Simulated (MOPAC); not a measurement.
# One shape, several levels: C4H10O2 (2,3-butanediol)

Aim: a comparison of 5 runs (PM3, PM6, PM6-ORG, PM7, RM1) of C4H10O2 (2,3-butanediol). 

Program for the calculation: MOPAC 23.2.5.

9 further runs of the same task are left out: 9 set aside as unsound or not needed.

## Step 1: The system as given

C4H10O2: 16 atoms, total charge 0, spin state singlet. As SMILES, `CC(O)C(C)O`. The shape comes from a force field and isn't a relaxed structure. This is one conformer, not always the lowest.

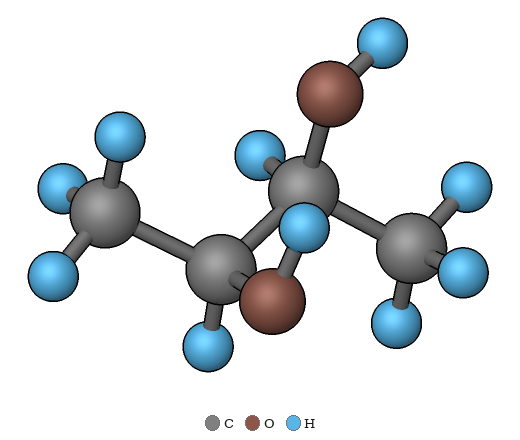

Viewed from a chosen angle; carbon grey, oxygen brown, hydrogen blue.

## Step 2: Energy and forces at PM3 (run 1)

Contents of job.mop:

```
DISP BONDS GRADIENTS 1SCF PM3 AUX(PRECISION=6) T=10M THREADS=1
C4H10O2 gradient

C      0.103300 +1    -1.806700 +1    -0.975100 +1
C      0.272400 +1    -0.268000 +1    -0.803100 +1
O      1.642500 +1    -0.049800 +1    -0.607500 +1
C     -0.438700 +1     0.306100 +1     0.393600 +1
C     -0.367600 +1     1.801200 +1     0.497700 +1
O     -0.004500 +1    -0.284700 +1     1.596500 +1
H     -0.975900 +1    -1.986500 +1    -1.148300 +1
H      0.665900 +1    -2.108300 +1    -1.853800 +1
H      0.409700 +1    -2.312200 +1    -0.076000 +1
H     -0.008300 +1     0.258500 +1    -1.697800 +1
H      1.823500 +1    -0.317800 +1     0.355500 +1
H     -1.552900 +1     0.038800 +1     0.322200 +1
H     -0.769900 +1     2.338400 +1    -0.406000 +1
H      0.644700 +1     2.109300 +1     0.717900 +1
H     -0.952800 +1     2.164700 +1     1.369800 +1
H     -0.514200 +1     0.094300 +1     2.358600 +1
```

Run with:

```console
$ mopac job.mop
```

job.out:

```text
MOPAC v23.2.5
PM3 CALCULATION RESULTS
[...]
           Empirical Formula: C4 H10 O2  =    16 atoms
      MOLECULAR POINT GROUP   :   C1
[...]
     SCF FIELD WAS ACHIEVED
[...]
                              SUM =        -97.35328 KCAL/MOL = FINAL HEAT OF FORMATION
          TOTAL ENERGY            =      -1215.95991 EV
          ELECTRONIC ENERGY       =      -4920.77675 EV
          CORE-CORE REPULSION     =       3704.81684 EV
          COSMO AREA              =        132.04 SQUARE ANGSTROMS
          COSMO VOLUME            =        123.74 CUBIC ANGSTROMS
          GRADIENT NORM           =        169.50200          =       42.37550 PER ATOM
          IONIZATION POTENTIAL    =         10.948742 EV
          HOMO LUMO ENERGIES (EV) =        -10.949  2.617
          NO. OF FILLED LEVELS    =         19
          MOLECULAR WEIGHT        =         90.1218         POINT GROUP:  C1
[...]
                             CARTESIAN COORDINATES
   1    C        0.103300000    -1.806700000    -0.975100000
   2    C        0.272400000    -0.268000000    -0.803100000
   3    O        1.642500000    -0.049800000    -0.607500000
   4    C       -0.438700000     0.306100000     0.393600000
   5    C       -0.367600000     1.801200000     0.497700000
   6    O       -0.004500000    -0.284700000     1.596500000
   7    H       -0.975900000    -1.986500000    -1.148300000
   8    H        0.665900000    -2.108300000    -1.853800000
   9    H        0.409700000    -2.312200000    -0.076000000
  10    H       -0.008300000     0.258500000    -1.697800000
  11    H        1.823500000    -0.317800000     0.355500000
  12    H       -1.552900000     0.038800000     0.322200000
  13    H       -0.769900000     2.338400000    -0.406000000
[...]
              NET ATOMIC CHARGES AND DIPOLE CONTRIBUTIONS
  ATOM NO.   TYPE          CHARGE      No. of ELECS.   s-Pop       p-Pop
    1          C          -0.139078        4.1391     1.15124     2.98784
    2          C           0.079611        3.9204     1.16641     2.75398
    3          O          -0.330235        6.3302     1.82679     4.50344
    4          C           0.047045        3.9530     1.17185     2.78111
    5          C          -0.151925        4.1519     1.14844     3.00348
    6          O          -0.329089        6.3291     1.81240     4.51669
    7          H           0.036585        0.9634     0.96342
    8          H           0.057611        0.9424     0.94239
    9          H           0.059028        0.9410     0.94097
   10          H           0.074230        0.9258     0.92577
   11          H           0.208947        0.7911     0.79105
   12          H           0.030994        0.9690     0.96901
[...]
 DIPOLE           X         Y         Z       TOTAL
 POINT-CHG.    -1.371     0.292     0.184     1.414
 HYBRID        -0.670     0.308     0.879     1.147
 SUM           -2.041     0.600     1.062     2.378
[...]
 * JOB ENDED NORMALLY *
[...]
```

Wall time 0.04 s (1 thread of Arm Neoverse N1, shared host).

## Step 3: Energy and gradient at PM6 (run 2)

Contents of calc.mop:

```
PM6 1SCF BONDS GRADIENTS DISP AUX(PRECISION=6) THREADS=1
C4H10O2, PM6

C      0.103300 1    -1.806700 1    -0.975100 1
C      0.272400 1    -0.268000 1    -0.803100 1
O      1.642500 1    -0.049800 1    -0.607500 1
C     -0.438700 1     0.306100 1     0.393600 1
C     -0.367600 1     1.801200 1     0.497700 1
O     -0.004500 1    -0.284700 1     1.596500 1
H     -0.975900 1    -1.986500 1    -1.148300 1
H      0.665900 1    -2.108300 1    -1.853800 1
H      0.409700 1    -2.312200 1    -0.076000 1
H     -0.008300 1     0.258500 1    -1.697800 1
H      1.823500 1    -0.317800 1     0.355500 1
H     -1.552900 1     0.038800 1     0.322200 1
H     -0.769900 1     2.338400 1    -0.406000 1
H      0.644700 1     2.109300 1     0.717900 1
H     -0.952800 1     2.164700 1     1.369800 1
H     -0.514200 1     0.094300 1     2.358600 1
```

Run with:

```console
$ mopac calc.mop
```

calc.out, cut to the lines that bear on the results:

```text
MOPAC v23.2.5
PM6 CALCULATION RESULTS
[...]
           Empirical Formula: C4 H10 O2  =    16 atoms
      MOLECULAR POINT GROUP   :   C1
[...]
     SCF FIELD WAS ACHIEVED
[...]
                              SUM =       -103.62469 KCAL/MOL = FINAL HEAT OF FORMATION
          TOTAL ENERGY            =      -1209.42491 EV
          ELECTRONIC ENERGY       =      -4924.63967 EV
          CORE-CORE REPULSION     =       3715.21477 EV
          COSMO AREA              =        132.04 SQUARE ANGSTROMS
          COSMO VOLUME            =        123.74 CUBIC ANGSTROMS
          GRADIENT NORM           =        120.33174          =       30.08293 PER ATOM
          IONIZATION POTENTIAL    =         10.218678 EV
          HOMO LUMO ENERGIES (EV) =        -10.219  2.295
          NO. OF FILLED LEVELS    =         19
          MOLECULAR WEIGHT        =         90.1218         POINT GROUP:  C1
[...]
                             CARTESIAN COORDINATES
   1    C        0.103300000    -1.806700000    -0.975100000
   2    C        0.272400000    -0.268000000    -0.803100000
[...]
              NET ATOMIC CHARGES AND DIPOLE CONTRIBUTIONS
  ATOM NO.   TYPE          CHARGE      No. of ELECS.   s-Pop       p-Pop
    1          C          -0.527524        4.5275     1.10034     3.42718
    2          C           0.175189        3.8248     1.08961     2.73520
    3          O          -0.550290        6.5503     1.82802     4.72227
    4          C           0.115173        3.8848     1.09168     2.79315
    5          C          -0.550772        4.5508     1.09484     3.45593
    6          O          -0.569106        6.5691     1.81173     4.75738
    7          H           0.152941        0.8471     0.84706
    8          H           0.170992        0.8290     0.82901
    9          H           0.172763        0.8272     0.82724
   10          H           0.132046        0.8680     0.86795
   11          H           0.335851        0.6641     0.66415
   12          H           0.105656        0.8943     0.89434
[...]
 DIPOLE           X         Y         Z       TOTAL
 POINT-CHG.    -2.918     0.794     0.161     3.029
 HYBRID         0.062     0.126     0.880     0.891
 SUM           -2.856     0.920     1.041     3.176
[...]
 * JOB ENDED NORMALLY *
[...]
```

It took 0.04 s on 1 thread of Arm Neoverse N1, shared host.

Runs 3 to 4 aren't shown in full; the table further down has their settings and results.

## Step 4: Energy and forces at RM1 (run 5)

Contents of job.mop:

```
RM1 GRADIENTS 1SCF DISP BONDS AUX(PRECISION=6) T=10M THREADS=1
RM1 gradient

C      0.103300 1    -1.806700 1    -0.975100 1
C      0.272400 1    -0.268000 1    -0.803100 1
O      1.642500 1    -0.049800 1    -0.607500 1
C     -0.438700 1     0.306100 1     0.393600 1
C     -0.367600 1     1.801200 1     0.497700 1
O     -0.004500 1    -0.284700 1     1.596500 1
H     -0.975900 1    -1.986500 1    -1.148300 1
H      0.665900 1    -2.108300 1    -1.853800 1
H      0.409700 1    -2.312200 1    -0.076000 1
H     -0.008300 1     0.258500 1    -1.697800 1
H      1.823500 1    -0.317800 1     0.355500 1
H     -1.552900 1     0.038800 1     0.322200 1
H     -0.769900 1     2.338400 1    -0.406000 1
H      0.644700 1     2.109300 1     0.717900 1
H     -0.952800 1     2.164700 1     1.369800 1
H     -0.514200 1     0.094300 1     2.358600 1
```

Run with:

```console
$ mopac job.mop
```

job.out, cut to the lines that bear on the results:

```text
MOPAC v23.2.5
RM1 CALCULATION RESULTS
[...]
           Empirical Formula: C4 H10 O2  =    16 atoms
      MOLECULAR POINT GROUP   :   C1
[...]
     SCF FIELD WAS ACHIEVED
[...]
                              SUM =       -102.99448 KCAL/MOL = FINAL HEAT OF FORMATION
          TOTAL ENERGY            =      -1277.02410 EV
          ELECTRONIC ENERGY       =      -5017.47471 EV
          CORE-CORE REPULSION     =       3740.45062 EV
          COSMO AREA              =        132.04 SQUARE ANGSTROMS
          COSMO VOLUME            =        123.74 CUBIC ANGSTROMS
          GRADIENT NORM           =        141.44235          =       35.36059 PER ATOM
          IONIZATION POTENTIAL    =         10.708770 EV
          HOMO LUMO ENERGIES (EV) =        -10.709  2.841
          NO. OF FILLED LEVELS    =         19
          MOLECULAR WEIGHT        =         90.1218         POINT GROUP:  C1
[...]
                             CARTESIAN COORDINATES
   1    C        0.103300000    -1.806700000    -0.975100000
   2    C        0.272400000    -0.268000000    -0.803100000
[...]
              NET ATOMIC CHARGES AND DIPOLE CONTRIBUTIONS
  ATOM NO.   TYPE          CHARGE      No. of ELECS.   s-Pop       p-Pop
    1          C          -0.212107        4.2121     1.16748     3.04463
    2          C           0.083710        3.9163     1.17765     2.73864
    3          O          -0.348533        6.3485     1.86513     4.48340
    4          C           0.040592        3.9594     1.18324     2.77616
    5          C          -0.230567        4.2306     1.16394     3.06663
    6          O          -0.357799        6.3578     1.85292     4.50488
    7          H           0.058858        0.9411     0.94114
    8          H           0.080903        0.9191     0.91910
    9          H           0.083478        0.9165     0.91652
   10          H           0.093005        0.9070     0.90699
   11          H           0.220554        0.7794     0.77945
   12          H           0.044295        0.9557     0.95571
[...]
 DIPOLE           X         Y         Z       TOTAL
 POINT-CHG.    -1.516     0.363     0.038     1.559
 HYBRID        -0.719     0.314     0.909     1.201
 SUM           -2.235     0.677     0.947     2.520
[...]
 * JOB ENDED NORMALLY *
[...]
```

It took 0.04 s on 1 thread of Arm Neoverse N1, shared host.

## Step 5: Overview of the runs

| run | level | heat of formation (kcal/mol) | dipole moment (D) | HOMO energy (eV) | LUMO energy (eV) | wall time |
| --- | --- | --- | --- | --- | --- | --- |
| 1 | PM3 | -97.35 | 2.38 | -10.95 | 2.62 | 0.04 s |
| 2 | PM6 | -103.62 | 3.18 | -10.22 | 2.29 | 0.04 s |
| 3 | PM6-ORG | -97.80 | 3.03 | -10.77 | 2.15 | 0.06 s |
| 4 | PM7 | -105.14 | 3.13 | -10.29 | 2.42 | 0.04 s |
| 5 | RM1 | -102.99 | 2.52 | -10.71 | 2.84 | 0.04 s |

## Step 6: Outcome

```
                                        quantity            value
                             run 5: total energy     -46.92977 Eh
                            run 5: dipole moment           2.52 D
                              run 5: HOMO energy        -10.71 eV
                              run 5: LUMO energy          2.84 eV
                            run 5: HOMO–LUMO gap         13.55 eV
run 5: heat of formation at this unrelaxed shape  -103.0 kcal/mol
                 run 5: largest force on an atom       3.598 eV/Å
```

**Reading.** The dipole moment (its size) runs from 2.38 D (PM3) to 3.18 D (PM6). The HOMO–LUMO gap runs from 12.51 eV (PM6) to 13.57 eV (PM3). Force-field and semi-empirical energies have zeros of their own, so their totals don't compare. All runs together took 0.22 s, the longest 0.06 s.
